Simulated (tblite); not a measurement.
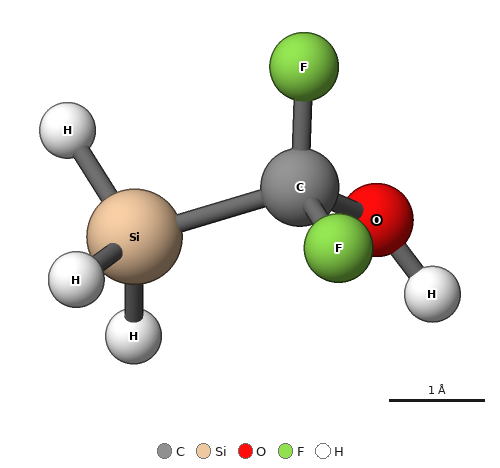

**Figure 1.** The structure as given in the input (ball-and-stick view, seen at a tilt). Bond lengths as drawn: C–F 1.28 to 1.31 Å, C–O 1.39 Å, C–Si 1.85 Å, H–O 0.98 Å and H–Si 1.42 Å.

# Geometry relaxation of CH4F2OSi

CH4F2OSi, SMILES OC(F)(F)[SiH3], computed with GFN2-xTB geometry optimisation, gas phase (tblite 0.8.0).

**The input**
```
{"job": {"kind": "relax", "xc": "GFN2-xTB", "basis": "xTB"}, "charge": 0, "multiplicity": 1}
C     -0.342463    -1.973974    -0.518837
Si    -1.575680    -0.611808    -0.736029
O     -0.939381    -3.186582    -0.851839
F      0.663389    -1.773722    -1.285131
F      0.019240    -1.998924     0.742453
H     -2.896733    -1.131755    -0.659071
H     -1.377734    -0.030376    -2.018481
H     -1.386616     0.364934     0.277091
H     -1.286211    -3.840973    -0.212374
```

The first line tells a small driver script what to run in tblite; the rest is the geometry in Å.

Machine: 1 CPU thread, shared host.

Run as:
```bash
OMP_NUM_THREADS=1 python <driver script> task.json out
```

**What the program printed**
```
step      E/eV     max force
  0    -528.39017    3.429
  1    -528.72368    1.440
  2    -528.83934    0.764
  3    -528.90950    0.734
  4    -528.93744    0.614
  5    -528.95294    0.400
  6    -528.96065    0.271
  7    -528.96917    0.313
  8    -528.97703    0.362
  9    -528.98546    0.334
 10    -528.99084    0.226
 11    -528.99437    0.246
 12    -528.99818    0.277
 13    -529.00581    0.427
 14    -529.02039    0.899
 15    -529.04416    1.254
 16    -529.09789    1.172
 17    -529.15581    0.710
 18    -529.18876    1.184
 19    -528.61372    9.290
 20    -529.21097    0.698
 21    -529.21903    0.471
 22    -529.23615    0.234
 23    -529.24293    0.200
 24    -529.24689    0.173
 25    -529.24889    0.141
 26    -529.25147    0.145
 27    -529.25336    0.167
 28    -529.25590    0.150
 29    -529.25835    0.137
 30    -529.26112    0.138
 31    -529.26343    0.120
 32    -529.26468    0.089
 33    -529.26522    0.067
 34    -529.26560    0.069
 35    -529.26619    0.070
 36    -529.26684    0.085
 37    -529.26723    0.062
 38    -529.26736    0.027
 39    -529.26743    0.025
 40    -529.26751    0.028
 41    -529.26760    0.036
 42    -529.26768    0.033
 43    -529.26774    0.037
 44    -529.26778    0.033
 45    -529.26784    0.028
 46    -529.26791    0.029
 47    -529.26796    0.025
 48    -529.26800    0.024
 49    -529.26805    0.029
 50    -529.26817    0.063
 51    -529.26848    0.114
 52    -529.26926    0.191
 53    -529.27050    0.263
 54    -529.27203    0.203
 55    -529.27413    0.202
 56    -529.27379    0.222
 57    -529.27636    0.077
 58    -529.27704    0.105
 59    -529.27821    0.161
 60    -529.28010    0.149
 61    -529.28248    0.057
 62    -529.28288    0.116
 63    -529.28325    0.033
 64    -529.28336    0.025
 65    -529.28348    0.036
 66    -529.28364    0.041
 67    -529.28381    0.039
 68    -529.28396    0.026
 69    -529.28407    0.015
 70    -529.28412    0.012
 71    -529.28414    0.011
 72    -529.28416    0.009
 73    -529.28417    0.007
```

**Trajectory as extended XYZ (Å, eV, eV/Å), 26 frames, from step=0 to step=73**
```
9
Properties=species:S:1:pos:R:3:forces:R:3 step=0 energy=-528.39017
C    -0.3425   -1.9740   -0.5188   -3.1750  -1.1950   0.5010
Si   -1.5757   -0.6118   -0.7360   -1.2990   1.3660  -0.4790
O    -0.9394   -3.1866   -0.8518   -0.2780  -1.1270  -0.9580
F     0.6634   -1.7737   -1.2851    2.9320  -0.1390  -1.4210
F     0.0192   -1.9989    0.7425    1.4090  -0.3600   2.1630
H    -2.8967   -1.1318   -0.6591   -0.7710  -0.4740   0.1270
H    -1.3777   -0.0304   -2.0185    0.2000   0.2860  -0.7970
H    -1.3866    0.3649    0.2771    0.2370   0.5840   0.7240
H    -1.2862   -3.8410   -0.2124    0.7450   1.0590   0.1410
9
Properties=species:S:1:pos:R:3:forces:R:3 step=3 energy=-528.90950
C    -0.4033   -2.0206   -0.5084    0.2750   0.2890  -0.1780
Si   -1.6349   -0.5434   -0.7548   -0.0670   0.0180   0.0030
O    -0.9408   -3.2237   -0.9028    0.1820   0.1350  -0.0240
F     0.7220   -1.7997   -1.2909   -0.4050  -0.3170   0.5230
F     0.0666   -2.0278    0.7908   -0.1360  -0.4620  -0.4940
H    -2.9456   -1.1589   -0.6517   -0.2050  -0.0620   0.0350
H    -1.3655   -0.0120   -2.0698    0.0400   0.0950  -0.2410
H    -1.3733    0.3968    0.3172    0.0450   0.1230   0.1370
H    -1.2476   -3.7939   -0.1920    0.2700   0.1800   0.2370
9
Properties=species:S:1:pos:R:3:forces:R:3 step=6 energy=-528.96065
C    -0.4049   -2.0119   -0.5191   -0.1430   0.0180  -0.0330
Si   -1.6526   -0.5264   -0.7597    0.0630  -0.0680  -0.0100
O    -0.9320   -3.2229   -0.9124   -0.1340   0.0710   0.0330
F     0.7160   -1.8254   -1.2605    0.2220   0.0840  -0.1300
F     0.0643   -2.0725    0.7689   -0.1770  -0.1950   0.0210
H    -2.9689   -1.1668   -0.6475    0.0890   0.1070   0.0000
H    -1.3618   -0.0019   -2.0944   -0.0660  -0.0250   0.1290
H    -1.3684    0.4107    0.3324   -0.0450  -0.0720  -0.1270
H    -1.2139   -3.7661   -0.1699    0.1920   0.0800   0.1170
9
Properties=species:S:1:pos:R:3:forces:R:3 step=9 energy=-528.98546
C    -0.4108   -2.0050   -0.5341    0.1550  -0.2120   0.0190
Si   -1.6496   -0.5307   -0.7631   -0.0050   0.0360  -0.0150
O    -0.9538   -3.2068   -0.9137   -0.3040  -0.0640  -0.1210
F     0.7350   -1.8263   -1.2562   -0.0140   0.0360   0.0060
F     0.0286   -2.1275    0.7557   -0.0060   0.1360   0.1980
H    -2.9660   -1.1521   -0.6453   -0.0160   0.0120   0.0110
H    -1.3712   -0.0001   -2.0870   -0.0160   0.0390  -0.0620
H    -1.3733    0.4061    0.3189    0.0120   0.0360   0.0190
H    -1.1610   -3.7407   -0.1374    0.1940  -0.0200  -0.0560
9
Properties=species:S:1:pos:R:3:forces:R:3 step=12 energy=-528.99818
C    -0.4068   -2.0170   -0.5376   -0.1380   0.1530   0.0320
Si   -1.6468   -0.5309   -0.7660    0.0330  -0.0010  -0.0080
O    -0.9899   -3.2015   -0.9221    0.0030   0.1240   0.1190
F     0.7425   -1.8274   -1.2524   -0.0480  -0.1570   0.0970
F     0.0132   -2.1375    0.7657   -0.0090   0.0470  -0.1040
H    -2.9665   -1.1448   -0.6431    0.0030   0.0030   0.0070
H    -1.3769    0.0050   -2.0909   -0.0050   0.0200  -0.0380
H    -1.3736    0.4084    0.3155    0.0290   0.0250   0.0100
H    -1.1174   -3.7374   -0.1313    0.1330  -0.2150  -0.1150
9
Properties=species:S:1:pos:R:3:forces:R:3 step=15 energy=-529.04416
C    -0.4263   -2.0235   -0.5242   -0.7190   0.4280   0.0340
Si   -1.6290   -0.5253   -0.7761   -0.3270   0.4080  -0.0900
O    -1.1056   -3.1595   -0.9002    0.5910  -0.1240   1.0980
F     0.7320   -1.8821   -1.2119    0.3680  -0.3020  -0.2310
F    -0.0133   -2.0940    0.7868   -0.1710  -0.2970  -0.1710
H    -2.9662   -1.1293   -0.6353    0.2270   0.1130  -0.0320
H    -1.3908    0.0278   -2.1228   -0.0080  -0.1420   0.3150
H    -1.3597    0.4285    0.3170    0.0150  -0.1620  -0.2380
H    -0.9633   -3.8260   -0.1953    0.0240   0.0780  -0.6860
9
Properties=species:S:1:pos:R:3:forces:R:3 step=18 energy=-529.18876
C    -0.4876   -2.0014   -0.4973    0.2380  -0.3030   0.0060
Si   -1.6394   -0.4784   -0.7954   -0.1130   0.0430   0.0320
O    -1.1918   -3.1198   -0.7621    0.4440  -0.8440   0.4050
F     0.7202   -1.9895   -1.1740   -0.2390  -0.0630  -0.1840
F    -0.0546   -2.0339    0.8000   -0.0420   0.0470   0.4060
H    -2.9466   -1.1027   -0.6304   -0.1010   0.0850  -0.0420
H    -1.4038    0.0432   -2.1374    0.0520  -0.0110   0.0510
H    -1.3365    0.4425    0.3001    0.0350   0.0410  -0.1060
H    -0.7822   -3.9432   -0.3655   -0.2730   1.0030  -0.5670
9
Properties=species:S:1:pos:R:3:forces:R:3 step=21 energy=-529.21903
C    -0.4872   -2.0072   -0.4912    0.1330  -0.1210   0.0680
Si   -1.6447   -0.4733   -0.7954    0.0470  -0.1610   0.0580
O    -1.1913   -3.1268   -0.7436    0.0930  -0.2660   0.0660
F     0.7128   -2.0006   -1.1805   -0.2390  -0.0520  -0.0550
F    -0.0560   -2.0232    0.8143   -0.0020   0.0280   0.1730
H    -2.9481   -1.0986   -0.6321   -0.1540   0.0650  -0.0350
H    -1.4017    0.0428   -2.1354    0.0540   0.0070   0.0000
H    -1.3330    0.4447    0.2950    0.0370   0.0850  -0.0540
H    -0.7729   -3.9410   -0.3935    0.0320   0.4150  -0.2210
9
Properties=species:S:1:pos:R:3:forces:R:3 step=24 energy=-529.24689
C    -0.4997   -2.0183   -0.4635   -0.1530   0.0570   0.0560
Si   -1.6462   -0.4788   -0.7927   -0.0080  -0.0390   0.0280
O    -1.2105   -3.1382   -0.6879    0.0550  -0.0340  -0.0130
F     0.6722   -2.0515   -1.1808   -0.0090   0.0640   0.0570
F    -0.0655   -1.9962    0.8505    0.0990  -0.0550  -0.1020
H    -2.9689   -1.0762   -0.6379   -0.0330   0.0820  -0.0350
H    -1.3945    0.0462   -2.1362    0.0430  -0.0920   0.1060
H    -1.3168    0.4646    0.2762    0.0040   0.0070  -0.0850
H    -0.6923   -3.9348   -0.4899    0.0020   0.0100  -0.0110
9
Properties=species:S:1:pos:R:3:forces:R:3 step=27 energy=-529.25336
C    -0.5125   -2.0180   -0.4536    0.0940  -0.0720  -0.0300
Si   -1.6486   -0.4885   -0.7864   -0.1120   0.0940   0.0210
O    -1.2093   -3.1423   -0.6858   -0.1150   0.0330  -0.0100
F     0.6592   -2.0472   -1.1762    0.0130   0.1190  -0.0390
F    -0.0555   -2.0051    0.8473    0.0330  -0.0360   0.0690
H    -2.9817   -1.0595   -0.6444   -0.0540   0.0390  -0.0110
H    -1.3854    0.0335   -2.1220    0.0620  -0.0660  -0.0260
H    -1.3136    0.4706    0.2605    0.0150   0.0410   0.0080
H    -0.6749   -3.9266   -0.5016    0.0640  -0.1530   0.0180
9
Properties=species:S:1:pos:R:3:forces:R:3 step=30 energy=-529.26112
C    -0.5198   -2.0244   -0.4428    0.0280   0.0640   0.0150
Si   -1.6667   -0.4887   -0.7737    0.0830  -0.0520   0.0020
O    -1.2089   -3.1532   -0.6850    0.0970   0.0280   0.0870
F     0.6448   -2.0162   -1.1781   -0.0300   0.0440  -0.1040
F    -0.0309   -2.0204    0.8500   -0.1190  -0.0700   0.0020
H    -3.0098   -1.0339   -0.6549   -0.0700   0.0070   0.0240
H    -1.3608    0.0033   -2.1092    0.0340  -0.0320  -0.0890
H    -1.3074    0.4866    0.2454   -0.0080   0.0580   0.0810
H    -0.6627   -3.9364   -0.5138   -0.0160  -0.0480  -0.0170
9
Properties=species:S:1:pos:R:3:forces:R:3 step=33 energy=-529.26522
C    -0.5190   -2.0239   -0.4364   -0.0490   0.0030   0.0190
Si   -1.6702   -0.4918   -0.7668    0.0280   0.0180  -0.0140
O    -1.2019   -3.1566   -0.6765    0.0100  -0.0140  -0.0290
F     0.6343   -1.9935   -1.1904   -0.0250   0.0030   0.0000
F    -0.0291   -2.0348    0.8533   -0.0010   0.0030  -0.0020
H    -3.0279   -1.0177   -0.6582    0.0520   0.0280   0.0300
H    -1.3446   -0.0179   -2.1085    0.0030  -0.0430  -0.0270
H    -1.3060    0.4985    0.2430   -0.0360  -0.0160   0.0250
H    -0.6578   -3.9454   -0.5217    0.0170   0.0190  -0.0020
9
Properties=species:S:1:pos:R:3:forces:R:3 step=36 energy=-529.26684
C    -0.5261   -2.0235   -0.4327    0.0530  -0.0530  -0.0410
Si   -1.6648   -0.4894   -0.7680   -0.0450   0.0550   0.0030
O    -1.1994   -3.1593   -0.6794   -0.0450  -0.0270  -0.0270
F     0.6261   -1.9871   -1.1934   -0.0140   0.0170   0.0400
F    -0.0334   -2.0430    0.8538    0.0200   0.0300   0.0220
H    -3.0244   -1.0067   -0.6523    0.0260   0.0170   0.0190
H    -1.3396   -0.0318   -2.1157    0.0090  -0.0290  -0.0050
H    -1.3129    0.4998    0.2480   -0.0120  -0.0160  -0.0040
H    -0.6477   -3.9421   -0.5225    0.0080   0.0060  -0.0070
9
Properties=species:S:1:pos:R:3:forces:R:3 step=39 energy=-529.26743
C    -0.5284   -2.0256   -0.4320   -0.0030   0.0090  -0.0080
Si   -1.6656   -0.4860   -0.7674    0.0040  -0.0140   0.0010
O    -1.1997   -3.1627   -0.6812    0.0120  -0.0080   0.0070
F     0.6214   -1.9811   -1.1926    0.0230  -0.0040   0.0090
F    -0.0318   -2.0440    0.8549   -0.0160   0.0080  -0.0120
H    -3.0243   -0.9993   -0.6490   -0.0150   0.0040   0.0170
H    -1.3346   -0.0425   -2.1184    0.0040  -0.0130   0.0000
H    -1.3157    0.5012    0.2494    0.0020   0.0030   0.0010
H    -0.6435   -3.9433   -0.5259   -0.0120   0.0150  -0.0150
9
Properties=species:S:1:pos:R:3:forces:R:3 step=42 energy=-529.26768
C    -0.5287   -2.0258   -0.4332   -0.0150   0.0120   0.0200
Si   -1.6661   -0.4863   -0.7670    0.0020  -0.0110  -0.0010
O    -1.2002   -3.1639   -0.6789    0.0080   0.0250  -0.0200
F     0.6230   -1.9824   -1.1898    0.0120  -0.0100  -0.0090
F    -0.0347   -2.0392    0.8549   -0.0080  -0.0040   0.0070
H    -3.0264   -0.9951   -0.6440   -0.0070   0.0020   0.0110
H    -1.3321   -0.0489   -2.1191   -0.0030  -0.0050  -0.0030
H    -1.3158    0.5020    0.2491    0.0050  -0.0020  -0.0060
H    -0.6412   -3.9436   -0.5342    0.0050  -0.0080   0.0010
9
Properties=species:S:1:pos:R:3:forces:R:3 step=45 energy=-529.26784
C    -0.5291   -2.0248   -0.4332    0.0260  -0.0080  -0.0080
Si   -1.6660   -0.4872   -0.7674   -0.0130   0.0130  -0.0020
O    -1.1989   -3.1625   -0.6827   -0.0080   0.0140  -0.0160
F     0.6257   -1.9830   -1.1882   -0.0150   0.0060   0.0160
F    -0.0387   -2.0396    0.8553    0.0020  -0.0030   0.0180
H    -3.0277   -0.9923   -0.6385    0.0040   0.0000   0.0040
H    -1.3316   -0.0540   -2.1209   -0.0090  -0.0020   0.0010
H    -1.3161    0.5016    0.2488    0.0090  -0.0020  -0.0130
H    -0.6398   -3.9414   -0.5355    0.0060  -0.0180   0.0010
9
Properties=species:S:1:pos:R:3:forces:R:3 step=48 energy=-529.26800
C    -0.5271   -2.0238   -0.4338   -0.0070  -0.0020   0.0030
Si   -1.6678   -0.4878   -0.7676    0.0080  -0.0010   0.0000
O    -1.1971   -3.1602   -0.6894    0.0090  -0.0200   0.0090
F     0.6290   -1.9810   -1.1849    0.0030   0.0140   0.0130
F    -0.0414   -2.0414    0.8570   -0.0050  -0.0090  -0.0010
H    -3.0298   -0.9903   -0.6329    0.0070  -0.0040   0.0010
H    -1.3324   -0.0591   -2.1218   -0.0150   0.0040  -0.0070
H    -1.3145    0.5014    0.2463    0.0100   0.0100  -0.0060
H    -0.6412   -3.9411   -0.5352   -0.0100   0.0080  -0.0110
9
Properties=species:S:1:pos:R:3:forces:R:3 step=51 energy=-529.26848
C    -0.5250   -2.0237   -0.4323   -0.0940   0.0160   0.0640
Si   -1.6696   -0.4885   -0.7680    0.0360  -0.0290   0.0080
O    -1.1931   -3.1591   -0.7003    0.0340  -0.0300   0.0110
F     0.6357   -1.9720   -1.1689    0.0600   0.0020  -0.0350
F    -0.0523   -2.0475    0.8649   -0.0220  -0.0130  -0.0240
H    -3.0318   -0.9845   -0.6176    0.0050  -0.0110   0.0000
H    -1.3422   -0.0715   -2.1273   -0.0170   0.0060  -0.0190
H    -1.3036    0.5065    0.2342    0.0110   0.0250   0.0070
H    -0.6403   -3.9430   -0.5469   -0.0140   0.0340  -0.0130
9
Properties=species:S:1:pos:R:3:forces:R:3 step=54 energy=-529.27203
C    -0.5263   -2.0241   -0.4131   -0.1570   0.0210   0.1280
Si   -1.6714   -0.4923   -0.7741    0.0480  -0.0380   0.0410
O    -1.1658   -3.1530   -0.7704    0.1190   0.0070   0.0020
F     0.6805   -1.9222   -1.0624    0.0420  -0.0480  -0.0650
F    -0.1392   -2.0963    0.9144   -0.0790  -0.0060  -0.1210
H    -3.0335   -0.9466   -0.5135    0.0430  -0.0180  -0.0180
H    -1.4167   -0.1495   -2.1715   -0.0190  -0.0260   0.0300
H    -1.2325    0.5431    0.1553    0.0130   0.0420   0.0000
H    -0.6173   -3.9424   -0.6269   -0.0100   0.0670   0.0040
9
Properties=species:S:1:pos:R:3:forces:R:3 step=57 energy=-529.27636
C    -0.5376   -2.0244   -0.3941    0.0490  -0.0030  -0.0600
Si   -1.6675   -0.4951   -0.7769   -0.0180   0.0430   0.0430
O    -1.1433   -3.1464   -0.8165    0.0060  -0.0100  -0.0430
F     0.7018   -1.8979   -0.9924   -0.0550  -0.0170   0.0080
F    -0.2078   -2.1372    0.9389   -0.0400   0.0270   0.0040
H    -3.0241   -0.9180   -0.4464    0.0220  -0.0280  -0.0200
H    -1.4702   -0.2039   -2.1956    0.0000  -0.0440   0.0530
H    -1.1874    0.5680    0.0992    0.0240   0.0450  -0.0040
H    -0.5861   -3.9283   -0.6784    0.0120  -0.0130   0.0200
9
Properties=species:S:1:pos:R:3:forces:R:3 step=60 energy=-529.28010
C    -0.5406   -2.0230   -0.3853    0.0140  -0.0620  -0.0130
Si   -1.6697   -0.4945   -0.7735    0.0150   0.0460   0.0270
O    -1.1130   -3.1355   -0.8823    0.0590   0.1070   0.0390
F     0.7290   -1.8661   -0.9092   -0.1070  -0.0300   0.0560
F    -0.2893   -2.1780    0.9648   -0.0360   0.0150  -0.1430
H    -3.0155   -0.8886   -0.3666    0.0440  -0.0150  -0.0200
H    -1.5285   -0.2786   -2.2131   -0.0100  -0.0230   0.0740
H    -1.1324    0.5995    0.0331   -0.0060   0.0010  -0.0330
H    -0.5622   -3.9184   -0.7302    0.0270  -0.0390   0.0150
9
Properties=species:S:1:pos:R:3:forces:R:3 step=63 energy=-529.28325
C    -0.5468   -2.0229   -0.3843    0.0120   0.0050   0.0040
Si   -1.6643   -0.4878   -0.7666   -0.0040  -0.0190  -0.0220
O    -1.0880   -3.1248   -0.9304    0.0090   0.0150   0.0070
F     0.7435   -1.8534   -0.8425   -0.0200   0.0030   0.0190
F    -0.3613   -2.2062    0.9703    0.0050  -0.0070  -0.0180
H    -2.9936   -0.8784   -0.3134   -0.0120   0.0080   0.0230
H    -1.5826   -0.3288   -2.2140    0.0080   0.0190  -0.0100
H    -1.0889    0.6261   -0.0197   -0.0020   0.0070  -0.0030
H    -0.5402   -3.9071   -0.7616    0.0020  -0.0330  -0.0010
9
Properties=species:S:1:pos:R:3:forces:R:3 step=66 energy=-529.28364
C    -0.5477   -2.0225   -0.3807    0.0110  -0.0170  -0.0100
Si   -1.6642   -0.4878   -0.7681   -0.0250  -0.0030   0.0050
O    -1.0768   -3.1202   -0.9482    0.0270   0.0010   0.0120
F     0.7497   -1.8428   -0.8145   -0.0210  -0.0060   0.0100
F    -0.3843   -2.2207    0.9740    0.0000  -0.0010  -0.0090
H    -2.9895   -0.8702   -0.2884    0.0310   0.0250   0.0030
H    -1.6015   -0.3462   -2.2194    0.0060   0.0140   0.0140
H    -1.0731    0.6342   -0.0415   -0.0220  -0.0250  -0.0240
H    -0.5349   -3.9069   -0.7754   -0.0080   0.0120  -0.0020
9
Properties=species:S:1:pos:R:3:forces:R:3 step=69 energy=-529.28407
C    -0.5495   -2.0230   -0.3779    0.0030  -0.0080   0.0080
Si   -1.6660   -0.4898   -0.7703    0.0040   0.0050   0.0050
O    -1.0618   -3.1148   -0.9703    0.0030  -0.0090  -0.0070
F     0.7556   -1.8329   -0.7796    0.0050   0.0000  -0.0110
F    -0.4138   -2.2401    0.9769   -0.0100   0.0090   0.0080
H    -2.9813   -0.8541   -0.2548    0.0030   0.0110  -0.0040
H    -1.6219   -0.3665   -2.2237   -0.0040   0.0060   0.0130
H    -1.0593    0.6401   -0.0715   -0.0090  -0.0060  -0.0100
H    -0.5241   -3.9022   -0.7910    0.0050  -0.0080  -0.0020
9
Properties=species:S:1:pos:R:3:forces:R:3 step=72 energy=-529.28416
C    -0.5510   -2.0244   -0.3754   -0.0040   0.0020  -0.0040
Si   -1.6661   -0.4902   -0.7696    0.0050  -0.0040   0.0010
O    -1.0574   -3.1148   -0.9756    0.0020  -0.0060  -0.0040
F     0.7562   -1.8311   -0.7687    0.0060   0.0010  -0.0010
F    -0.4251   -2.2447    0.9798   -0.0010   0.0010   0.0020
H    -2.9793   -0.8468   -0.2451   -0.0070   0.0060   0.0000
H    -1.6291   -0.3735   -2.2230   -0.0050   0.0030  -0.0020
H    -1.0540    0.6433   -0.0836    0.0010   0.0040   0.0050
H    -0.5164   -3.9010   -0.8009    0.0030  -0.0070   0.0040
9
Properties=species:S:1:pos:R:3:forces:R:3 step=73 energy=-529.28417
C    -0.5509   -2.0246   -0.3754   -0.0020   0.0000  -0.0060
Si   -1.6659   -0.4903   -0.7695   -0.0010  -0.0050   0.0010
O    -1.0571   -3.1151   -0.9759    0.0050  -0.0010   0.0000
F     0.7565   -1.8307   -0.7686   -0.0010  -0.0030   0.0030
F    -0.4255   -2.2447    0.9800    0.0010   0.0000  -0.0040
H    -2.9795   -0.8464   -0.2451   -0.0030   0.0060  -0.0010
H    -1.6297   -0.3733   -2.2228   -0.0040   0.0030  -0.0040
H    -1.0537    0.6435   -0.0840    0.0020   0.0040   0.0060
H    -0.5164   -3.9016   -0.8010    0.0030  -0.0040   0.0040
```

**Key numbers**

| quantity | value |
| --- | --- |
| outcome | converged |
| total energy | −529.2842 eV |
| wall time | 0.87 s |
| peak memory | 0.18 GiB |

Hardware used: one thread of Arm Neoverse V1. The machine was shared with other jobs.
